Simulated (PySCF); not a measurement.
# Atomic calculation, with input and output: Cf²⁺

System: Cf²⁺, configuration 1s2 2s2 2p6 3s2 3p6 3d10 4s2 4p6 4d10 4f14 5s2 5p6 5d10 5f9 6s2 6p6 7p1, multiplicity 7.
Method: unrestricted MN15, cc-pVDZ-X2C, spin-free X2C-1e, Gaussian nucleus (PySCF).

**The input**
```python
from pyscf import gto, scf, dft, mp, cc
import basis_set_exchange as bse
mol = gto.M(atom="Cf 0 0 0", charge=2, spin=6, symmetry="D2h",
            basis=gto.basis.parse(bse.get_basis("cc-pVDZ-X2C", elements=["Cf"], fmt="nwchem", header=False)),
            nucmod="G")
mf = dft.UKS(mol, xc="MN15").sfx2c1e()
mf.irrep_nelec = {'Ag': (12, 12), 'B1g': (3, 3), 'B2g': (3, 3), 'B3g': (3, 3), 'Au': (2, 1), 'B1u': (10, 7), 'B2u': (9, 9), 'B3u': (9, 7)}
mf.kernel()
```

The script is an equivalent of what the driver set up; the driver started from orbitals of its own, so the log can be shorter than this script's would be, and it computed the properties (radii, ⟨L²⟩, response) afterwards. It held the occupations shell by shell, which the script's counts by irreducible representation don't always enforce.

Hardware: 1 thread of Intel Xeon, 11 GiB of memory available, shared host.

The run was one of a batch that the task file lists, launched with:
```bash
OMP_NUM_THREADS=1 python <driver script> TASK.json OUT
```

**Output (extracts)**
```
damping factor = 0
level_shift factor = 0
DIIS = <class 'pyscf.scf.diis.CDIIS'>
diis_start_cycle = 1
diis_space = 10
diis_damp = 0
SCF conv_tol = 1e-09
SCF conv_tol_grad = None
number electrons alpha = 51  beta = 45
XC functionals = MN15
    H. S. Yu, X. He, S. L. Li, and D. G. Truhlar.,  Chem. Sci. 7, 5032-5051 (2016)
    H. S. Yu, X. He, S. L. Li, and D. G. Truhlar.,  Chem. Sci. 7, 5032-5051 (2016)
cycle= 1 E= -32966.8571977754  delta_E= -0.044  |g|= 0.196  |ddm|= 0.669
cycle= 2 E= -32966.8560573697  delta_E= 0.00114  |g|= 0.193  |ddm|= 0.294
cycle= 3 E= -32966.8609397713  delta_E= -0.00488  |g|= 0.0211  |ddm|= 0.211
cycle= 4 E= -32966.8610079128  delta_E= -6.81e-05  |g|= 0.000537  |ddm|= 0.0288
cycle= 5 E= -32966.8610081456  delta_E= -2.33e-07  |g|= 4.82e-05  |ddm|= 0.0197
cycle= 6 E= -32966.8610081519  delta_E= -6.31e-09  |g|= 1.09e-05  |ddm|= 0.00461
cycle= 7 E= -32966.861008152  delta_E= -1.67e-10  |g|= 1.81e-06  |ddm|= 0.000829
converged SCF energy = -32966.861008152  <S^2> = 12.001172  2S+1 = 7.0003348
```

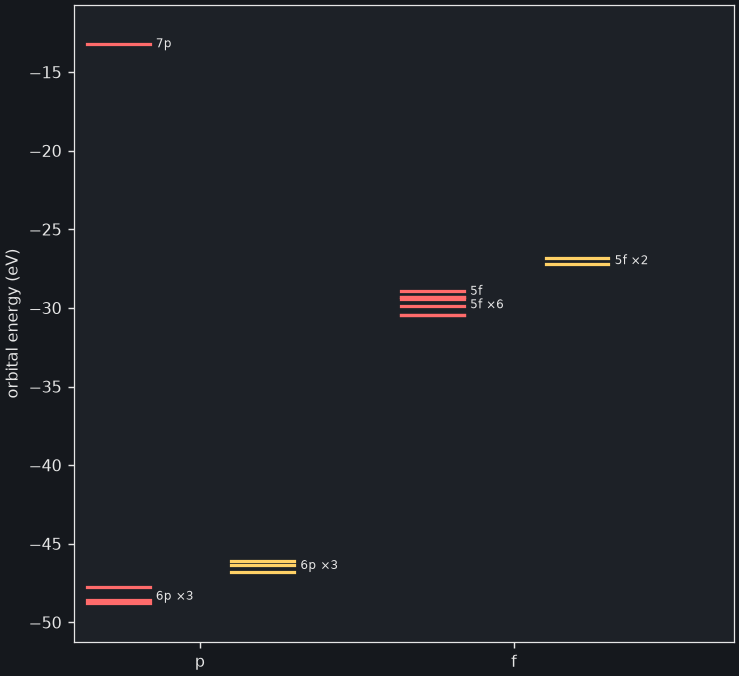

Orbital energies of the mean field, from the top down to −48.8 eV, by angular momentum, α spin at the left of each column and β at the right; ×n counts the orbitals under one label. Empty levels that the record names by l alone aren't drawn. The highest filled orbital is 7p α at −13.2 eV, the lowest empty one f β at −19.9 eV.

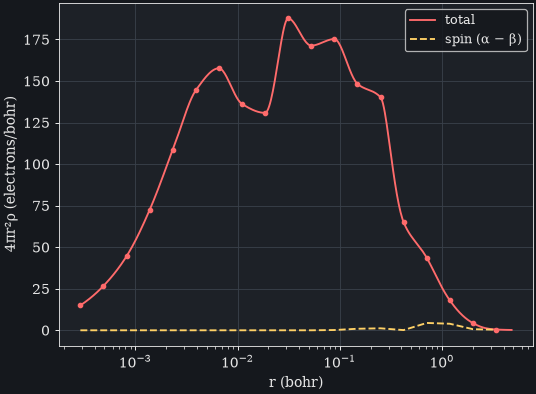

Spherically averaged radial density 4πr²ρ of the mean field and its spin part; markers are the stored points, which are sparse, and the line is a monotone interpolation between them. The largest stored value is 188 electrons/bohr at r = 0.031 bohr. Root-mean-square radii of the shells: 5p 0.704, 5d 0.827, 5f 1.24, 6s 1.36, 6p 1.68, 7p 4.28 bohr.

**Results in brief**

| quantity | value |
| --- | --- |
| outcome | converged |
| total energy | −32966.8610 hartree |
| ⟨S²⟩ | 12.001 |
| ⟨L²⟩ | 26.01 |
| SCF iterations | 7 |
| wall time | 5.2 s |

**Remarks**

The driver held the occupations shell by shell, and empty s and d levels lie below the filled 7p. Radii and densities are those of the two-component orbitals, without the picture-change correction, so the innermost s shells come out slightly too small (about 1 % for 1s near Z = 40, more for heavier atoms). This is not the ground configuration of the species. ⟨L²⟩ departs from that of the intended term, so the determinant mixes terms.
